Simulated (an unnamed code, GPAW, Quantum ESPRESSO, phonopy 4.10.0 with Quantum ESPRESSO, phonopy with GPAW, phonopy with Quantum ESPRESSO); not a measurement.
## KBeCl3 (Pm-3m): zone-centre modes from displaced atoms

Is this structure of KBeCl3 (Pm-3m) stable at the zone centre, and do the programs agree?

Calculated with Quantum ESPRESSO 7.5; DFT PBE, plane waves, GBRV ultrasoft pseudopotentials (first level).

The structure was built from a prototype and need not be the compound's stable phase.

### Step 1. The starting structure

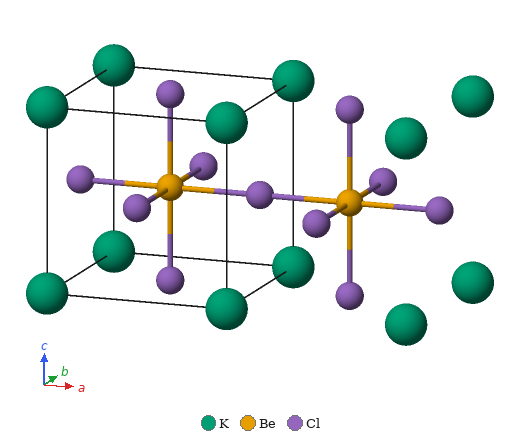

Start, viewed slightly off an axis; potassium teal, beryllium orange, chlorine purple. 2×1×1 cells are drawn. Some periodic images of atoms are drawn too.

### Step 2. A probe with smearing

A cheap run with smearing and empty bands tells whether the crystal has a gap, which sets the smearing width and the k meshes later on.

This step: DFT PBE, scalar-relativistic, plane waves, PAW; PAW set soft_1 (unnamed code).

The input, input.yaml:

```yaml
crystal:
  lattice:
    - [4.3844, 0.0, 0.0]
    - [0.0, 4.3844, 0.0]
    - [0.0, 0.0, 4.3844]
  atoms:
    - { symbol: K, position: [0.0, 0.0, 0.0] }
    - { symbol: Be, position: [0.5, 0.5, 0.5] }
    - { symbol: Cl, position: [0.5, 0.5, 0.0] }
    - { symbol: Cl, position: [0.5, 0.0, 0.5] }
    - { symbol: Cl, position: [0.0, 0.5, 0.5] }
kpoints:
  mp_grid: { grid: [4, 4, 4] }
hamiltonian:
  xc: pbe
  pseudopotentials: { kind: paw, paw: { folder: soft_1 } }
scf:
  occupations: { method: gaussian, width: 0.1 }
output:
  forces: true
  stress: true
  eigenvalues: true
```

Started as:

```console
$ dft run input.yaml --threads 4 --pin off --max-ram 9216MiB --backend cpu --events-out ev --progress --plain --runs-dir out
```

Numbers of over 12 decimals in the logs are rounded to 6 here.

Log:

```text
Engine: dft, aarch64-unknown-linux-gnu
Pseudopotentials: kind: paw
Pseudopotential: K, paw, valence charge 9, recommended cutoff 420 eV (normal), soft_1/K.paw
Pseudopotential: Be, paw, valence charge 2, recommended cutoff 420 eV (normal), soft_1/Be.paw
Pseudopotential: Cl, paw, valence charge 7, recommended cutoff 420 eV (normal), soft_1/Cl.paw
Functional definition: PBE
  parameter kappa = 0.804
  parameter beta = 0.066725
  exchange = pbe_x(kappa = kappa, mu = beta*pi^2/3)
  correlation = pbe_c(beta = beta)
Crystal: 5 atoms, lattice volume = 84.281 Å³
Basis set: ecut = 420 eV, 1647 PW (Γ), exchange–correlation on 60×60×60 points (8 copies of the dense FFT grid, shifted against one another)
Bands: 21, of which v1, the nominal top of the filled ones, is band 16 counted from 1 (15 counted from 0)
Symmetry: 48 space group operations
Space group: Pm-3m (ITA 221), of the structure as read, at distance tolerance 4.4e-5 Å
[...]
Σ components = -4875.202368   (vs F -4875.202368, Δ=0.00e0)
--- Forces (eV/Å), atoms counted from 1 ---
  atom   1  K     -0.00000000     0.00000000     0.00000000
  atom   2  Be     0.00000000     0.00000000     0.00000000
  atom   3  Cl    -0.00000000    -0.00000000    -0.00000000
  atom   4  Cl     0.00000000    -0.00000000    -0.00000000
  atom   5  Cl     0.00000000     0.00000000     0.00000000
  max |Σ_I F_I| component: 4.31e-30 eV/Å
--- Stress (GPa, compression-positive) ---
       12.936202       0.000000      -0.000000
        0.000000      12.936202       0.000000
        0.000000       0.000000      12.936202
  P = ⅓ Tr σ = 12.9362 GPa (129.362 kbar)
--- Band table (eV; the first three rows and the last of 10) ---
  k-point 0: bands = [... 12 lower, 4.4920, 5.1870, 5.1870, 5.1870, 8.6834, 12.2234, 12.2234, 12.7027]
  k-point 1: bands = [... 12 lower, 4.1887, 4.3194, 4.9390, 4.9390, 9.5913, 12.8753, 13.2082, 13.2766]
  k-point 2: bands = [... 12 lower, 3.8335, 3.9013, 4.7671, 4.7671, 11.8838, 12.0291, 14.3072, 14.3573]
  k-point 9: bands = [... 12 lower, 4.7544, 5.8865, 5.8865, 5.8865, 11.1165, 11.1165, 11.1165, 12.5871]
[key lines of the parts left out:]
SCF converged after 7 iterations
Free energy (F): -4875.202368 eV
Fermi energy:    7.286890 eV
```

It took 0.47 s on 4 threads of Arm Neoverse V2, shared host; peak memory 0.3 GiB; 1.4 s of CPU time.

Numbers from this step:

```yaml
pressure: 12.94 GPa
gap_on_the_k_mesh: 2.797 eV
volume_per_atom: 16.86 Å³
```

A gap of 2.8 eV opens on this mesh, so the crystal is taken as an insulator; the start stands at 13 GPa.

### Step 3. Relaxing the cell, Quantum ESPRESSO PBE

A level has its own equilibrium cell, which is sought here; levels that aren't relaxed below take the first one's cell. Plane waves with GBRV ultrasoft potentials: the basis doesn't move with the atoms and converges with the cutoff.

This step: DFT PBE, plane waves, GBRV ultrasoft pseudopotentials (Quantum ESPRESSO 7.5).

The input, relax.py:

```python
import os
import numpy as np
from ase.io import read, write
from ase.calculators.espresso import Espresso, EspressoProfile
from ase.constraints import FixSymmetry
from ase.optimize import BFGS
from ase.filters import FrechetCellFilter

def calculator(label):
    return Espresso(profile=EspressoProfile(command='mpirun -n 4 pw.x -nk 4', pseudo_dir=os.path.abspath('pseudo')), directory=label,
                    pseudopotentials={'K': 'K.upf', 'Be': 'Be.upf', 'Cl': 'Cl.upf'}, kpts=(4, 4, 4),
                    input_data=dict(ecutwfc=61.0, ecutrho=366.0, occupations='smearing', smearing='gaussian', degauss=0.002, conv_thr=1e-10,
                                    mixing_beta=0.7, electron_maxstep=200, tprnfor=True, tstress=True, disk_io='none'))

atoms = read('POSCAR')
atoms.set_constraint(FixSymmetry(atoms, symprec=1e-3))
atoms.calc = calculator('relax')
opt = BFGS(FrechetCellFilter(atoms), trajectory='relax.traj')
if not opt.run(fmax=0.002, steps=80):
    raise RuntimeError('relaxation not converged')
print('cell', atoms.cell.cellpar().round(4), 'volume per atom', round(atoms.get_volume() / len(atoms), 4))
```

The input, POSCAR:

```
K  Be Cl
 1.0000000000000000
     4.3844000000000003    0.0000000000000000    0.0000000000000000
     0.0000000000000000    4.3844000000000003    0.0000000000000000
     0.0000000000000000    0.0000000000000000    4.3844000000000003
 K   Be  Cl 
   1   1   3
Direct
  0.0000000000000000  0.0000000000000000  0.0000000000000000
  0.5000000000000000  0.5000000000000000  0.5000000000000000
  0.5000000000000000  0.5000000000000000  0.0000000000000000
  0.5000000000000000  0.0000000000000000  0.5000000000000000
  0.0000000000000000  0.5000000000000000  0.5000000000000000
```

Started as:

```console
$ python relax.py
```

Log:

```text
[clock times left out]
Step          Energy          fmax
BFGS:    0    -2524.738491        1.352987
BFGS:    1    -2524.814518        1.256428
BFGS:    2    -2525.299320        0.386152
BFGS:    3    -2525.360459        0.068536
BFGS:    4    -2525.362925        0.004972
BFGS:    5    -2525.362937        0.000075
cell [ 4.6823  4.6823  4.6823 90.     90.     90.    ] volume per atom 20.5313
```

Step by step:

```
step  energy less that of the first step (eV)  volume (Å³)
   1                                   0.0000        84.28
   2                                  -0.0760        85.26
   3                                  -0.5608        96.14
   4                                  -0.6220       101.39
   5                                  -0.6244       102.56
   6                                  -0.6244       102.66
```

| conventional cell, symmetrised | before | after | change |
| --- | --- | --- | --- |
| a (Å) | 4.384 | 4.682 | +6.8 % |
| b (Å) | 4.384 | 4.682 | +6.8 % |
| c (Å) | 4.384 | 4.682 | +6.8 % |
| volume (Å³/atom) | 16.86 | 20.53 | +21.8 % |

Final coordinates:

```cif
data_structure
_symmetry_space_group_name_H-M 'P 1'
_symmetry_Int_Tables_number 1
_cell_length_a 4.6823
_cell_length_b 4.6823
_cell_length_c 4.6823
_cell_angle_alpha 90.000
_cell_angle_beta 90.000
_cell_angle_gamma 90.000
_cell_volume 102.66
loop_
_atom_site_label
_atom_site_type_symbol
_atom_site_fract_x
_atom_site_fract_y
_atom_site_fract_z
_atom_site_occupancy
K1 K 0.00000 0.00000 0.00000 1
Be2 Be 0.50000 0.50000 0.50000 1
Cl3 Cl 0.50000 0.50000 0.00000 1
Cl4 Cl 0.50000 0.00000 0.50000 1
Cl5 Cl 0.00000 0.50000 0.50000 1
```

Worked out from the results:

```
volume per atom : 20.53 Å³
```

The cutoff is raised for this step, since the stress converges more slowly than the forces and a low one would shrink the cell.

### Step 4. Displaced cells, Quantum ESPRESSO PBE (own cell)

At the zone centre all cells move alike, so single atoms of the unit cell are moved, by 0.02 Å along the few directions that symmetry leaves unlike.

The input, forces.py:

```python
import os
import numpy as np
from ase.io import read, write
from ase.calculators.espresso import Espresso, EspressoProfile
from glob import glob

def calculator(label):
    return Espresso(profile=EspressoProfile(command='mpirun -n 4 pw.x -nk 4', pseudo_dir=os.path.abspath('pseudo')), directory=label,
                    pseudopotentials={'K': 'K.upf', 'Be': 'Be.upf', 'Cl': 'Cl.upf'}, kpts=(4, 4, 4),
                    input_data=dict(ecutwfc=45.0, ecutrho=270.0, occupations='smearing', smearing='gaussian', degauss=0.002, conv_thr=1e-10,
                                    mixing_beta=0.7, electron_maxstep=200, tprnfor=True, tstress=False, disk_io='none'))

forces = []
for name in sorted(glob('POSCAR-*')):
    atoms = read(name, format='vasp')
    atoms.calc = calculator(name.replace('POSCAR', 'disp'))
    forces.append(atoms.get_forces())
    print(name, 'energy', round(atoms.get_potential_energy(), 6), 'eV  largest force', round(float(abs(forces[-1]).max()), 5), 'eV/A', flush=True)
np.save('forces.npy', np.array(forces))
```

The input, POSCAR:

```
K  Be Cl
 1.0000000000000000
     4.6823321999999994    0.0000000000000000    0.0000000000000000
     0.0000000000000000    4.6823321999999994    0.0000000000000000
     0.0000000000000000    0.0000000000000000    4.6823321999999994
 K   Be  Cl 
   1   1   3
Direct
  0.0000000000000000  0.0000000000000000  0.0000000000000000
  0.5000000000000000  0.5000000000000000  0.5000000000000000
  0.5000000000000000  0.5000000000000000  0.0000000000000000
  0.5000000000000000  0.0000000000000000  0.5000000000000000
  0.0000000000000000  0.5000000000000000  0.5000000000000000
```

The input, displace.py:

```python
import phonopy
from phonopy.interface.calculator import read_crystal_structure, write_supercells_with_displacements

cell, info = read_crystal_structure('POSCAR', interface_mode='vasp')
ph = phonopy.Phonopy(cell, supercell_matrix=[1, 1, 1], primitive_matrix='P')
ph.generate_displacements(distance=0.02)
write_supercells_with_displacements('vasp', ph.supercell, ph.supercells_with_displacements)
ph.save('phonopy_disp.yaml')
print(len(ph.supercells_with_displacements), 'displaced supercells of', len(ph.supercell), 'atoms')
```

Started as:

```console
$ python displace.py
$ python forces.py
```

Log:

```text
POSCAR-001 energy -2525.351654 eV  largest force 0.02583 eV/A
POSCAR-002 energy -2525.352575 eV  largest force 0.06676 eV/A
POSCAR-003 energy -2525.351565 eV  largest force 0.04563 eV/A
```

The largest force components lie between 0.026 and 0.067 eV/Å. The forces are taken at 45 Ry, well under the cutoff of the relaxation, so they carry a larger basis error.

### Step 5. From forces to phonons, Quantum ESPRESSO PBE (own cell)

Forces over shifts give the constants, symmetry fills in the rest, and the drift of the forces is removed so that the acoustic modes vanish at Γ.

The input, phonons.py:

```python
import numpy as np
import phonopy

ph = phonopy.load('phonopy_disp.yaml', produce_fc=False, is_nac=False)
f = np.load('forces.npy')
ph.forces = f - f.mean(axis=1, keepdims=True)
ph.produce_force_constants()
ph.symmetrize_force_constants()
ph.run_qpoints([[0, 0, 0]])
print('THz', np.round(ph.qpoints.frequencies[0], 3))
ph.set_irreps([0, 0, 0], degeneracy_tolerance=0.05)
ph.show_irreps()
```

Started as:

```console
$ python phonons.py
```

Log:

```text
THz [-10.412 -10.412 -10.412  -0.     -0.      0.      3.255   3.255   3.255
   3.711   3.711   3.711   6.414   6.414   6.414]

-------------------------------
  Irreducible representations
-------------------------------
q-point: [0. 0. 0.]
Point group: m-3m
Point group at q-point: m-3m

Original rotation matrices:

     1         2         3         4         5         6
 --------  --------  --------  --------  --------  --------
  1  0  0  -1  0  0   0 -1  0   0  1  0  -1  0  0   1  0  0
  0  1  0   0 -1  0   1  0  0  -1  0  0   0 -1  0   0  1  0
  0  0  1   0  0 -1   0  0  1   0  0 -1   0  0  1   0  0 -1

     7         8         9        10        11        12
 --------  --------  --------  --------  --------  --------
  0  1  0   0 -1  0   1  0  0  -1  0  0   0 -1  0   0  1  0
 -1  0  0   1  0  0   0 -1  0   0  1  0  -1  0  0   1  0  0
  0  0  1   0  0 -1   0  0 -1   0  0  1   0  0 -1   0  0  1

    13        14        15        16        17        18
 --------  --------  --------  --------  --------  --------
 -1  0  0   1  0  0   0  1  0   0 -1  0   0  0  1   0  0 -1
  0  1  0   0 -1  0   1  0  0  -1  0  0   1  0  0  -1  0  0
  0  0 -1   0  0  1   0  0 -1   0  0  1   0  1  0   0 -1  0

    19        20        21        22        23        24
 --------  --------  --------  --------  --------  --------
  0  0  1   0  0 -1   0  0  1   0  0 -1   0  0  1   0  0 -1
  0 -1  0   0  1  0  -1  0  0   1  0  0   0  1  0   0 -1  0
  1  0  0  -1  0  0   0 -1  0   0  1  0  -1  0  0   1  0  0

    25        26        27        28        29        30
 --------  --------  --------  --------  --------  --------
  0  0 -1   0  0  1   0  0 -1   0  0  1   0  0 -1   0  0  1
  1  0  0  -1  0  0   0 -1  0   0  1  0  -1  0  0   1  0  0
  0 -1  0   0  1  0  -1  0  0   1  0  0   0  1  0   0 -1  0

    31        32        33        34        35        36
 --------  --------  --------  --------  --------  --------
  0  0 -1   0  0  1   0  1  0   0 -1  0   1  0  0  -1  0  0
[...]
37        38        39        40        41        42
 --------  --------  --------  --------  --------  --------
[...]
43        44        45        46        47        48
 --------  --------  --------  --------  --------  --------
[...]
Transformation matrix:

 1.000  0.000  0.000
 0.000  1.000  0.000
 0.000  0.000  1.000

Rotation matrices after transformation matrix:

     E         i        C4        S4       C4^2       sgh
 --------  --------  --------  --------  --------  --------
[...]
C4        S4       C4^2       sgh       C2        sgd
 --------  --------  --------  --------  --------  --------
[...]
C4^2       sgh       C2        sgd       C3        S6
 --------  --------  --------  --------  --------  --------
[...]
C2        sgd       C3        S6        C4        S4
 --------  --------  --------  --------  --------  --------
[...]
C3        S6        C2        sgd       C3        S6
 --------  --------  --------  --------  --------  --------
[...]
C4        S4        C3        S6        C4        S4
 --------  --------  --------  --------  --------  --------
[...]
0  1  0   0 -1  0   0  0  1   0  0 -1   0  0  1   0  0 -1
  1  0  0  -1  0  0   1  0  0  -1  0  0   0 -1  0   0  1  0

    C3        S6        C2        sgd       C3        S6
 --------  --------  --------  --------  --------  --------
  0 -1  0   0  1  0  -1  0  0   1  0  0   0 -1  0   0  1  0
  0  0  1   0  0 -1   0  0  1   0  0 -1   0  0 -1   0  0  1
 -1  0  0   1  0  0   0  1  0   0 -1  0   1  0  0  -1  0  0

    C2        sgd       C3        S6        C4        S4
 --------  --------  --------  --------  --------  --------
 -1  0  0   1  0  0   0  1  0   0 -1  0   1  0  0  -1  0  0
  0  0 -1   0  0  1   0  0 -1   0  0  1   0  0 -1   0  0  1
  0 -1  0   0  1  0  -1  0  0   1  0  0   0  1  0   0 -1  0

Character table:

  1 ( -10.412): T1u
    ( 3,   0.0) ( 3, 180.0) ( 1,   0.0) ( 1, 180.0) ( 1, 180.0) ( 1,   0.0)
    ( 1,   0.0) ( 1, 180.0) ( 1, 180.0) ( 1,   0.0) ( 1, 180.0) ( 1,   0.0)
    ( 1, 180.0) ( 1,   0.0) ( 1, 180.0) ( 1,   0.0) ( 0,   0.0) ( 0,   0.0)
    ( 1, 180.0) ( 1,   0.0) ( 0,   0.0) ( 0,   0.0) ( 1,   0.0) ( 1, 180.0)
    ( 0,   0.0) ( 0,   0.0) ( 1, 180.0) ( 1,   0.0) ( 0,   0.0) ( 0,   0.0)
    ( 1,   0.0) ( 1, 180.0) ( 0,   0.0) ( 0,   0.0) ( 1,   0.0) ( 1, 180.0)
    ( 0,   0.0) ( 0,   0.0) ( 1, 180.0) ( 1,   0.0) ( 0,   0.0) ( 0,   0.0)
    ( 1, 180.0) ( 1,   0.0) ( 0,   0.0) ( 0,   0.0) ( 1,   0.0) ( 1, 180.0)

  4 (  -0.000): T1u
    ( 3,   0.0) ( 3, 180.0) ( 1,   0.0) ( 1, 180.0) ( 1, 180.0) ( 1,   0.0)
    ( 1,   0.0) ( 1, 180.0) ( 1, 180.0) ( 1,   0.0) ( 1, 180.0) ( 1,   0.0)
    ( 1, 180.0) ( 1,   0.0) ( 1, 180.0) ( 1,   0.0) ( 0,   0.0) ( 0,   0.0)
    ( 1, 180.0) ( 1,   0.0) ( 0,   0.0) ( 0,   0.0) ( 1,   0.0) ( 1, 180.0)
    ( 0,   0.0) ( 0,   0.0) ( 1, 180.0) ( 1,   0.0) ( 0,   0.0) ( 0,   0.0)
    ( 1,   0.0) ( 1, 180.0) ( 0,   0.0) ( 0,   0.0) ( 1,   0.0) ( 1, 180.0)
    ( 0,   0.0) ( 0,   0.0) ( 1, 180.0) ( 1,   0.0) ( 0,   0.0) ( 0,   0.0)
    ( 1, 180.0) ( 1,   0.0) ( 0,   0.0) ( 0,   0.0) ( 1,   0.0) ( 1, 180.0)

  7 (   3.255): T1u
[...]
10 (   3.711): T2u
[...]
13 (   6.414): T1u
    ( 3,   0.0) ( 3, 180.0) ( 1,   0.0) ( 1, 180.0) ( 1, 180.0) ( 1,   0.0)
    ( 1,   0.0) ( 1, 180.0) ( 1, 180.0) ( 1,   0.0) ( 1, 180.0) ( 1,   0.0)
    ( 1, 180.0) ( 1,   0.0) ( 1, 180.0) ( 1,   0.0) ( 0,   0.0) ( 0,   0.0)
    ( 1, 180.0) ( 1,   0.0) ( 0,   0.0) ( 0,   0.0) ( 1,   0.0) ( 1, 180.0)
    ( 0,   0.0) ( 0,   0.0) ( 1, 180.0) ( 1,   0.0) ( 0,   0.0) ( 0,   0.0)
    ( 1,   0.0) ( 1, 180.0) ( 0,   0.0) ( 0,   0.0) ( 1,   0.0) ( 1, 180.0)
    ( 0,   0.0) ( 0,   0.0) ( 1, 180.0) ( 1,   0.0) ( 0,   0.0) ( 0,   0.0)
    ( 1, 180.0) ( 1,   0.0) ( 0,   0.0) ( 0,   0.0) ( 1,   0.0) ( 1, 180.0)
```

Numbers from this step:

| Quantity | Value |
| --- | --- |
| highest optical zone-centre mode (no LO-TO term) | 213.9 cm⁻¹ |
| lowest optical zone-centre mode | -347.3 cm⁻¹ |

No LO-TO term; unit eigenvectors of the mass-weighted matrix. The modes at Γ (shares of kinetic energy by element, %) (negative means imaginary):

| mode | frequency (cm⁻¹) | symmetry | K % | Be % | Cl % |
| --- | --- | --- | --- | --- | --- |
| 1 | -347.3 | T1u | 0 | 86 | 14 |
| 2 | -347.3 | T1u | 0 | 86 | 14 |
| 3 | -347.3 | T1u | 0 | 86 | 14 |
| 4 | 0.0 | T1u | 25 | 6 | 69 |
| 5 | 0.0 | T1u | 25 | 6 | 69 |
| 6 | 0.0 | T1u | 25 | 6 | 69 |
| 7 | 108.6 | T1u | 74 | 3 | 23 |
| 8 | 108.6 | T1u | 74 | 3 | 23 |
| 9 | 108.6 | T1u | 74 | 3 | 23 |
| 10 | 123.8 | T2u | 0 | 0 | 100 |
| 11 | 123.8 | T2u | 0 | 0 | 100 |
| 12 | 123.8 | T2u | 0 | 0 | 100 |
| 13 | 213.9 | T1u | 1 | 5 | 94 |
| 14 | 213.9 | T1u | 1 | 5 | 94 |
| 15 | 213.9 | T1u | 1 | 5 | 94 |

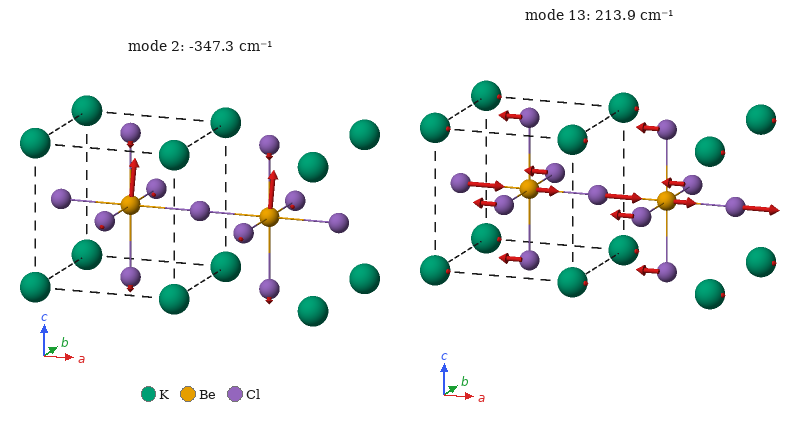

Displacement patterns of modes 2 and 13 at Γ; arrows are exaggerated. 2×1×1 cells are drawn. Some periodic images of atoms are drawn too.

The lowest optical mode at Γ is imaginary, 347i cm⁻¹.

### Step 6. Relaxing the cell, GPAW PBE

A level has its own equilibrium cell, which is sought here; levels that aren't relaxed below take the first one's cell. Plane waves don't move with the atoms and converge with the cutoff; the PAW setups add fixed atomic parts.

This step: DFT PBE, scalar-relativistic, plane waves, GPAW PAW setups (GPAW 26.7.0).

The input, relax.py:

```python
import os
import numpy as np
from ase.io import read, write
from gpaw import GPAW, PW, FermiDirac
from ase.constraints import FixSymmetry
from ase.optimize import BFGS
from ase.filters import FrechetCellFilter

def calculator(label):
    return GPAW(mode=PW(850), xc='PBE', kpts={'size': (4, 4, 4), 'gamma': True}, occupations=FermiDirac(0.01),
                convergence={'forces': 1e-4, 'density': 1e-7}, maxiter=200, txt=label + '.txt')

atoms = read('POSCAR')
atoms.set_constraint(FixSymmetry(atoms, symprec=1e-3))
atoms.calc = calculator('relax')
opt = BFGS(FrechetCellFilter(atoms), trajectory='relax.traj')
if not opt.run(fmax=0.002, steps=80):
    raise RuntimeError('relaxation not converged')
print('cell', atoms.cell.cellpar().round(4), 'volume per atom', round(atoms.get_volume() / len(atoms), 4))
```

POSCAR is that of step 4.

Started as:

```console
$ mpirun -n 4 gpaw python relax.py
```

Log:

```text
[clock times left out]
Step          Energy          fmax
BFGS:    0      -17.161042        0.016237
BFGS:    1      -17.161053        0.015470
BFGS:    2      -17.161209        0.000092
cell [ 4.6869  4.6869  4.6869 90.     90.     90.    ] volume per atom 20.5919
cell [ 4.6869  4.6869  4.6869 90.     90.     90.    ] volume per atom 20.5919
cell [ 4.6869  4.6869  4.6869 90.     90.     90.    ] volume per atom 20.5919
cell [ 4.6869  4.6869  4.6869 90.     90.     90.    ] volume per atom 20.5919
```

Little changed from the start: no atom moved by 0.005 Å and no cell edge by 0.1 %.

Worked out from the results:

```yaml
volume_per_atom: 20.59 Å³
```

Its volume is 0.3 % above that of the first level. The cutoff is raised for this step, since the stress converges more slowly than the forces and a low one would shrink the cell.

[end of part 1 of 2]

[Host names and launcher messages were left out of these logs when they were recorded.]

[Logs are printed without paths, hosts, clocks, repeated set-up lines and the standing remarks that a program may print on its own settings, such as how far it seeks lower states.]

[Hosts, paths, dates, database ids (printed as entryN), source tags and the programs' standing remarks are cut or masked in the printed files.]
